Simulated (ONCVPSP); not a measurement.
**Ce: pseudopotential generation**

- system: cerium (Ce, Z = 58), core [Kr] 4d10 4f1, reference valence 5s2 5p6 (an ion of charge +3), valence charge 11.
- method: ONCV potential, LDA (Perdew-Zunger), scalar-relativistic, made with ONCVPSP 4.0.1

## The input
```
# ATOM AND REFERENCE CONFIGURATION
# atsym  z   nc   nv     iexc    psfile
  Ce 58.00   10    2        3      upf
#
#   n    l    f
    1    0    2.00
    2    0    2.00
    2    1    6.00
    3    0    2.00
    3    1    6.00
    3    2   10.00
    4    0    2.00
    4    1    6.00
    4    2   10.00
    4    3    1.00
    5    0    2.00
    5    1    6.00
#
# PSEUDOPOTENTIAL AND OPTIMIZATION
# lmax
    2
#
#   l,   rc,      ep,       ncon, nbas, qcut
    0    2.35    0.00    4    7    5.60
    1    2.00    0.00    4    8    3.70
    2    2.00    0.41    4    7    5.10
#
# LOCAL POTENTIAL
# lloc, lpopt,  rc(5),   dvloc0
    2    5    2.00    0.00
#
# VANDERBILT-KLEINMAN-BYLANDER PROJECTORs
# l, nproj, debl
    0    2    3.50
    1    1    2.60
    2    0    3.40
#
# MODEL CORE CHARGE
# icmod, fcfact, rcfact
    0    0.00    0.00
#
# LOG DERIVATIVE ANALYSIS
# epsh1, epsh2, depsh
   -4.00    5.00    0.02
#
# OUTPUT GRID
# rlmax, drl
    6.00    0.01
#
# TEST CONFIGURATIONS
# ncnf
    4
# nvcnf
#   n    l    f
    4
    5    0    2.00
    5    1    6.00
    5    2    1.00
    6    0    2.00
#
    4
    5    0    2.00
    5    1    6.00
    5    2    1.00
    6    0    1.00
#
    3
    5    0    2.00
    5    1    6.00
    5    2    1.00
#
    3
    5    0    2.00
    5    1    6.00
    5    2    2.00
#
```

Hardware: 1 CPU thread, shared host.

Run as:
```bash
oncvpsp.x < Ce.dat > Ce.out
```

## Log (extracts)
```
ONCVPSP  (Optimized Norm-Conservinng Vanderbilt PSeudopotential)
scalar-relativistic version 4.0.1

#   n    l    f        energy (Ha)
    1    0    2.00    -1.4792965E+03
    2    0    2.00    -2.3763301E+02
    2    1    6.00    -2.1302083E+02
    3    0    2.00    -5.1836902E+01
    3    1    6.00    -4.4008772E+01
    3    2   10.00    -3.2860264E+01
    4    0    2.00    -1.1166704E+01
    4    1    6.00    -8.6088315E+00
    4    2   10.00    -4.9263913E+00
    4    3    1.00    -1.0650831E+00
    5    0    2.00    -2.3483436E+00
    5    1    6.00    -1.6939306E+00

Reference configufation results
  iterations    22
  all-electron total energy (Ha)   -8.85253033D+03

Begin loop to  construct optimized pseudo wave functions
and semi-local pseudopoentials for all angular momenta

WARNING wellstate: moderately localized bound state found for n= 6 l=  0
WARNING scattering state with energy  0.05000000
WARNING will be used for the first projector

   Wellstate for l =  0  n =  7
     eigenvalue =   0.0500
     asymptotic potential =   0.5500
     half-point radius =  4.0531

Calculating optimized projector #   1

 for l=   0

    Fraction of norm inside rc  0.945936
    Optimizing pswf for qcut=   5.61 a_B^-1,  ecut=  15.71 Ha
    Residual kinetic energy error=  5.07D-07 Ha

    Energy error per electron        Cutoff
         Ha          eV             Ha
         0.01000     0.27211        7.67
         0.00100     0.02721       10.27
         0.00010     0.00272       12.26
         0.00001     0.00027       13.71

Calculating optimized projector #   2

 for l=   0

    Fraction of norm inside rc  0.091508
    Optimizing pswf for qcut=   5.61 a_B^-1,  ecut=  15.71 Ha
    Residual kinetic energy error=  3.18D-06 Ha

    Energy error per electron        Cutoff
         Ha          eV             Ha
         0.01000     0.27211        7.43
         0.00100     0.02721       10.61
         0.00010     0.00272       12.93
         0.00001     0.00027       14.75

Calculating optimized projector #   1

 for l=   1

    Fraction of norm inside rc  0.724323
    Optimizing pswf for qcut=   3.69 a_B^-1,  ecut=   6.81 Ha
    Residual kinetic energy error=  3.36D-03 Ha

    Energy error per electron        Cutoff
         Ha          eV             Ha
         0.01000     0.27211        3.99
         0.00100     0.02721       25.59
         0.00010     0.00272       49.42
         0.00001     0.00027       61.67

WARNING wellstate: moderately localized bound state found for n= 5 l=  2
WARNING scattering state with energy  0.05000000
WARNING will be used for the first projector

   Wellstate for l =  2  n =  6
     eigenvalue =   0.0500
     asymptotic potential =   0.5500
     half-point radius =  3.2943

Calculating optimized projector #   1

 for l=   2

    Fraction of norm inside rc  0.131314
    Optimizing pswf for qcut=   5.11 a_B^-1,  ecut=  13.05 Ha
    Residual kinetic energy error=  6.80D-05 Ha

    Energy error per electron        Cutoff
         Ha          eV             Ha
         0.01000     0.27211        5.00
         0.00100     0.02721        6.64
         0.00010     0.00272       11.61
         0.00001     0.00027       36.50

Construct Vanderbilt / Kleinmman-Bylander projectors

B matrix Hermiticity error, ll=   0
   1   2   -1.8409E-04

  Orthonormal projector coefficients  3.7413E+00 -3.0940E-01

Pseudoatom total energy  -31.171549

Diagnostic tests using Vanderbilt-Kleinman-Bylander pseudopotentials
  1 or more projectors used as specified by nproj input data

   l    rcore       rmatch      e in        delta e   norm test  slope test

   0   2.3611069   2.4327953  -2.3483436   0.0000002   1.0001283   1.0001248
   0   2.3611069   2.4327953   0.0500000   0.0000134   1.0001099   1.0001099

   1   2.0089549   2.0699511  -1.6939306  -0.0000048   0.9999969   1.0000105

   2   2.0089549   2.0699511   0.0500000   0.0000014   1.0000014   1.0000014

 Testing for bound ghosts
   n   l    E NL Schr. Eq   E Basis Diag.   E Cutoff

   1   0       -2.348343       -2.348320     34.18

   2   1       -1.693935       -1.693909     55.16

 Testing for highly-localized positive-energy ghosts
       l    <radius>/rc     E Basis Diag.   E Cutoff

Test configuration 0

   n   l     f        eae           eps        diff
   1   0  2.0000-1479.29645256
   2   0  2.0000 -237.63300896
   2   1  6.0000 -213.02083271
   3   0  2.0000  -51.83690192
   3   1  6.0000  -44.00877198
   3   2 10.0000  -32.86026440
   4   0  2.0000  -11.16670396
   4   1  6.0000   -8.60883151
   4   2 10.0000   -4.92639129
   4   3  1.0000   -1.06508306
   5   0  2.0000   -2.34834358   -2.34834340    1.81D-07
   5   1  6.0000   -1.69393064   -1.69393543   -4.79D-06

    Total energies and differences
      AE_ref= -8.85253033D+03  AE_tst= -8.85253033D+03  dif=  0.00D+00
      PS_ref= -3.11715491D+01  PS_tst= -3.11715491D+01  dif= -3.55D-15
      PSP excitation error=  3.55D-15

Test configuration 1

   n   l     f        eae           eps        diff
   1   0  2.0000-1478.42181079
   2   0  2.0000 -236.75714388
   2   1  6.0000 -212.14500835
   3   0  2.0000  -50.96474001
   3   1  6.0000  -43.13658173
   3   2 10.0000  -31.98743437
   4   0  2.0000  -10.29798136
   4   1  6.0000   -7.74037385
   4   2 10.0000   -4.05845364
   4   3  1.0000   -0.20615020
   5   0  2.0000   -1.49653098   -1.49346499    3.07D-03
   5   1  6.0000   -0.85622088   -0.85375061    2.47D-03
   5   2  1.0000   -0.11699193   -0.12051754   -3.53D-03
   6   0  2.0000   -0.14280416   -0.14300690   -2.03D-04

    Total energies and differences
      AE_ref= -8.85253033D+03  AE_tst= -8.85388840D+03  dif= -1.36D+00
      PS_ref= -3.11715491D+01  PS_tst= -3.25353845D+01  dif= -1.36D+00
      PSP excitation error=  5.77D-03

Test configuration 2

   n   l     f        eae           eps        diff
   1   0  2.0000-1478.64374282
   2   0  2.0000 -236.97821525
   2   1  6.0000 -212.36612668
   3   0  2.0000  -51.18565372
   3   1  6.0000  -43.35749784
   3   2 10.0000  -32.20833147
   4   0  2.0000  -10.51874330
   4   1  6.0000   -7.96111422
   4   2 10.0000   -4.27911939
   4   3  1.0000   -0.42603120
   5   0  2.0000   -1.71627611   -1.71422818    2.05D-03
   5   1  6.0000   -1.07502353   -1.07331011    1.71D-03
   5   2  1.0000   -0.32169179   -0.32579509   -4.10D-03
   6   0  1.0000   -0.32166780   -0.32189348   -2.26D-04

    Total energies and differences
      AE_ref= -8.85253033D+03  AE_tst= -8.85365796D+03  dif= -1.13D+00
      PS_ref= -3.11715491D+01  PS_tst= -3.23046830D+01  dif= -1.13D+00
      PSP excitation error=  5.50D-03

Test configuration 3

   n   l     f        eae           eps        diff
   1   0  2.0000-1478.90219410
   2   0  2.0000 -237.23539125
   2   1  6.0000 -212.62337056
   3   0  2.0000  -51.44243760
   3   1  6.0000  -43.61428591
   3   2 10.0000  -32.46511732
   4   0  2.0000  -10.77509353
   4   1  6.0000   -8.21741126
   4   2 10.0000   -4.53526489
   4   3  1.0000   -0.68052077
   5   0  2.0000   -1.97008620   -1.96934588    7.40D-04
   5   1  6.0000   -1.32655717   -1.32576178    7.95D-04
   5   2  1.0000   -0.55240716   -0.55704486   -4.64D-03

    Total energies and differences
      AE_ref= -8.85253033D+03  AE_tst= -8.85324099D+03  dif= -7.11D-01
      PS_ref= -3.11715491D+01  PS_tst= -3.18874772D+01  dif= -7.16D-01
      PSP excitation error=  5.27D-03

Test configuration 4

   n   l     f        eae           eps        diff
   1   0  2.0000-1478.56929928
   2   0  2.0000 -236.90034073
   2   1  6.0000 -212.28843166
   3   0  2.0000  -51.10909926
   3   1  6.0000  -43.28093528
   3   2 10.0000  -32.13139237
   4   0  2.0000  -10.44268541
   4   1  6.0000   -7.88500486
   4   2 10.0000   -4.20280082
   4   3  1.0000   -0.35174890
   5   0  2.0000   -1.64281977   -1.63991335    2.91D-03
   5   1  6.0000   -1.00631114   -1.00348223    2.83D-03
   5   2  2.0000   -0.27244857   -0.27520601   -2.76D-03

    Total energies and differences
      AE_ref= -8.85253033D+03  AE_tst= -8.85364915D+03  dif= -1.12D+00
      PS_ref= -3.11715491D+01  PS_tst= -3.22993848D+01  dif= -1.13D+00
      PSP excitation error=  9.02D-03
```

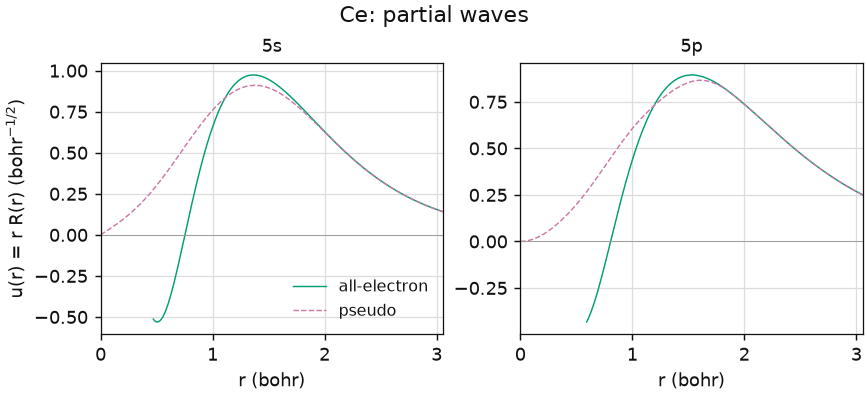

**Figure 1.** All-electron valence functions (solid) with their pseudo partners (dashed). The innermost oscillations of some all-electron curves aren't drawn. Reference configuration 5s2 5p6.

- Matching radii: 5s at 2.35 bohr; 5p at 2.00 bohr. The curves merge smoothly, so the plot gives these only roughly.
- Nodes of the pseudo-waves: 5s has no node; 5p has no node.
- Cutoffs needed: 26 Ha (loose) and 49 Ha (tight), as the cutoffs at which the residual kinetic energy of the hardest occupied pseudo-wave falls to 1 and 0.1 mHa per electron.

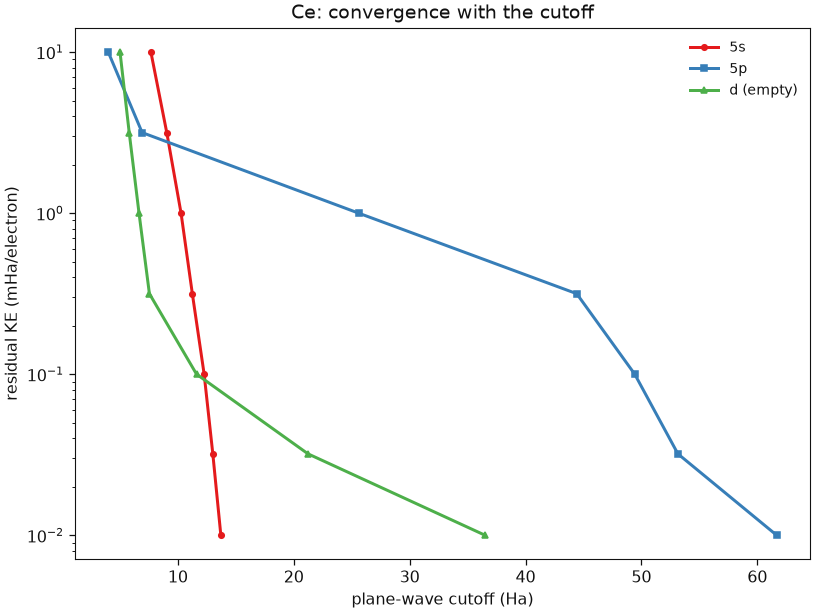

**Figure 2.** Residual kinetic energy of the pseudo-waves (the first of each channel, and further valence shells) beyond the plane-wave cutoff, as the generator prints it.

- Cutoffs for the occupied states: 26 Ha for 1 mHa and 49 Ha for 0.1 mHa per electron. The first is set by 5p.
- Hardest wave at 1 mHa per electron: 5p, with rc = 2.00 bohr and qcut = 3.7 1/bohr. The optimisation minimises, but can't always remove, the kinetic energy above qcut²/2 = 6.8 Ha, and a larger rc would as a rule soften the wave at some cost in transferability.
- Cutoffs for 1 mHa per electron: 5p: 26 Ha; 5s: 10 Ha; d (empty): 6.6 Ha.

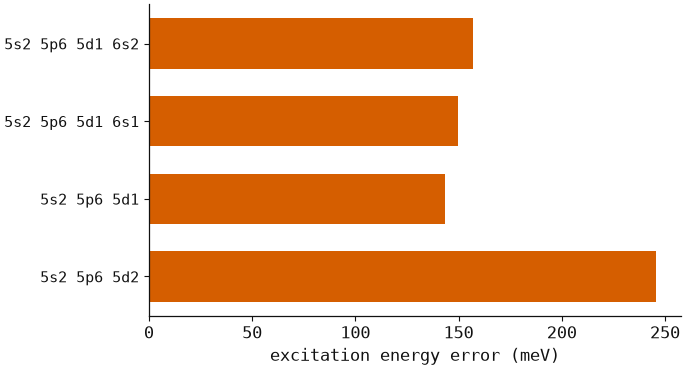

**Figure 3.** Errors, all-electron minus pseudo, of the energies of valence configurations relative to the unpolarised reference 5s2 5p6.

- Worst configuration: 5s2 5p6 5d2 (charge +1): the error is +245 meV on an all-electron energy of -30.44 eV relative to the reference, or 0.81 %.
- Errors in meV: 5s2 5p6 5d1 6s2: +157; 5s2 5p6 5d1 6s1: +150; 5s2 5p6 5d1: +143; 5s2 5p6 5d2: +245.
- Configurations within 10 meV and within 50 meV: 0 and 0 of 4.

## Results in brief

- outcome: generated
- cutoffs needed: 26 Ha and 49 Ha (the cutoffs at which the residual kinetic energy of the hardest occupied pseudo-wave falls to 1 and 0.1 mHa per electron)
- ghost test: no bound ghost flagged; no localised positive-energy state flagged
- largest excitation error: +245 meV (all-electron minus pseudo) for 5s2 5p6 5d2, out of 4 test configurations
- range over which the phases arctan(r R′/R) at the test radius agree within 0.05 rad (a looser test near the poles than one of phase shifts): s: up to about 4.1 Ha; p: up to about -0.0 Ha; d: between about -1.2 and 2.4 Ha; f: not judged, local potential alone
- wall time: 3 s

## Remarks

Warnings of the program, in the generation or the tests: wellstate: moderately localized bound state found for n= 5 l= 2; wellstate: moderately localized bound state found for n= 6 l= 0. The open f shell is frozen into the core, so the potential fits one valence alone and carries no f magnetism.
